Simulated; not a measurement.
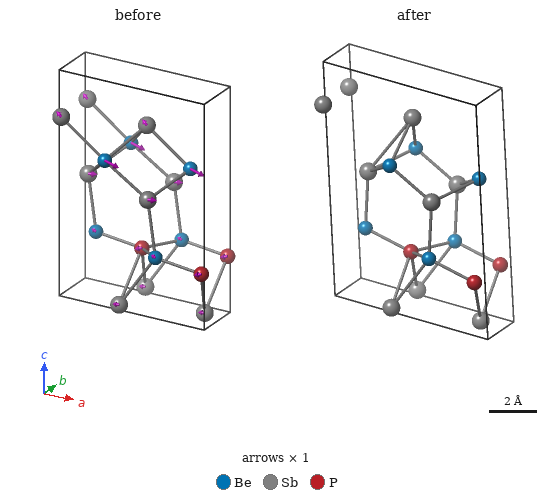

The structure of solid Be$_{2}$Sb$_{3}$P (built on the Hg2I3Br-8 type type) before (left) and after (right) a relaxation, at one scale. The purple arrows give the displacements (the part carried along by the change of the cell is left out), at their true length.

A ball-and-stick model of the conventional cell (2 times the calculation's cell), seen slightly off an axis. Lengths and directions refer to the drawn axes.

These are results of DFT, r2SCAN+rVV10, plane waves, PAW, not measurements. Set-up: plane-wave cutoff 500 eV; k-point mesh 8 × 8 × 2; occupations fermi dirac; smearing width 0.03 eV; no spin polarisation; cell and atoms relaxed; force threshold 0.01 eV/Å; at most 120 steps.

What changed between the two?

Answer. Over 23 accepted moves (28 points after the start) the energy falls by 0.170 eV per cell of the calculation. The largest force component goes from 0.12 to 0.0036 eV/Å. The pressure goes from 1.57 to 0.00 GPa. The line search rejected the trial steps at points 3, 9, 13, 23 of the run. At 1 point the geometry stayed and the basis and grid were re-selected for the new cell (energy shift of 0.9 meV per cell of the calculation at most each time). The atom that moves furthest relative to the cell is a Be atom (0.70 Å roughly along [3 0 −1]). Largest moves by element: Be 0.70 Å, Sb 0.41 Å, P 0.35 Å. Cell: a 6.591 → 7.006 Å (+6.3 %), b 3.684 → 3.638 Å (−1.2 %), c 9.880 → 10.223 Å (+3.5 %), β 99.3° → 105.0°. Volume +6.3 %. Near-neighbour distances that change, for instance: Be–Sb 2.640 → 3.878 Å, Sb–Sb 3.487 → 3.185 Å, Sb–Sb 3.181 → 2.950 Å, Be–Sb 2.500 → 2.382 Å. Bond angles that change, for instance: Sb–Be–Sb 176.1° → 145.6°, Sb–Be–Sb 85.3° → 106.6°, Be–Sb–Sb 133.9° → 151.9°. The space group stays Cm (No. 8).

Timing: the r2SCAN+rVV10 relaxation behind this (6 atoms in its input) took 11 min of wall time on 2 threads of AMD EPYC 7R13 (Zen 3), with a peak memory of 0.98 GiB. Command: `dft run input.yaml --threads 2 --pin off --max-ram 29491MiB --backend cpu --events-out ev --progress --plain --runs-dir out`. The host was shared, and the program was a development build.
